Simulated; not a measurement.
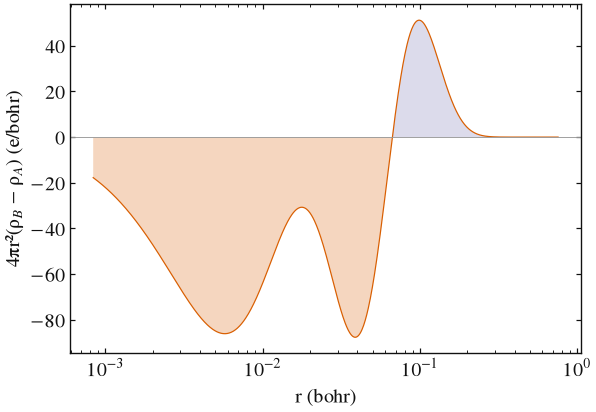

Two nuclei with the same 10 electrons, [Ne], were computed: Am⁸⁵⁺; Nd⁵⁰⁺. All numbers are computed, not measured: scalar-relativistic Kohn-Sham, r2SCAN, spin-polarised, spherical densities, finite nucleus (the in-house radial solver).

The plot shows the radial density of run B less that of run A; on the logarithmic r axis, areas aren't charges.

Question: Assign A and B and describe the change of the density.

Answer: A is Am⁸⁵⁺; B is Nd⁵⁰⁺. B holds 3.7 electrons more than A where the difference is positive (most at r = 0.099 bohr) and 3.7 electrons fewer where it is negative (most at r = 0.039 bohr), with no net change. The larger nuclear charge draws every shell in.

Time and hardware: of two timed runs behind this, the shorter took 0.07 s of wall time and the longer 0.08 s, on one thread (processor not recorded).
